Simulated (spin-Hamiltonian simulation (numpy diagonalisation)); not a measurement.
# Repolarisation of muonium with an anisotropic coupling

Computed from the exact levels of a muon and an electron spin that couple to one another. The muon's hyperfine coupling is 179 MHz along its axis and −87.5 MHz across it; the field makes 35.3° with the axis. In the right-hand plot larger points have a larger amplitude, and those under 0.02 are left out.

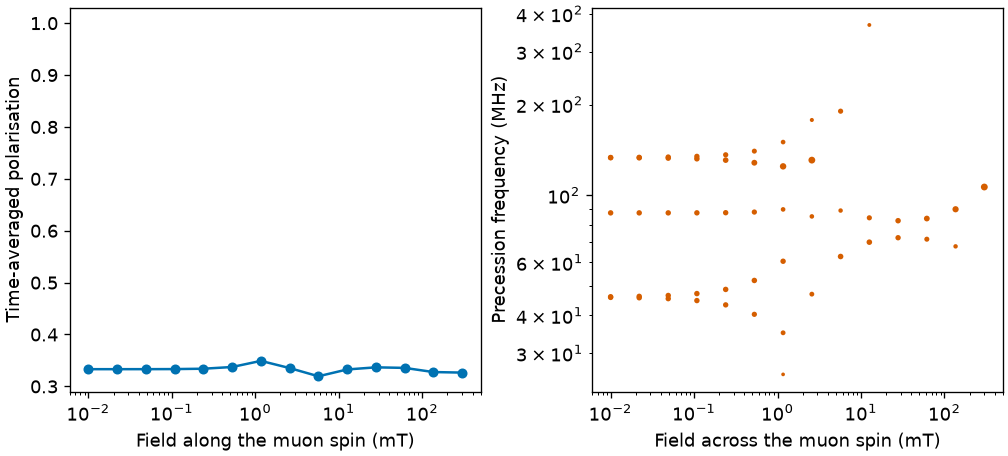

At the lowest field the muon keeps 33 % of its polarisation on average.
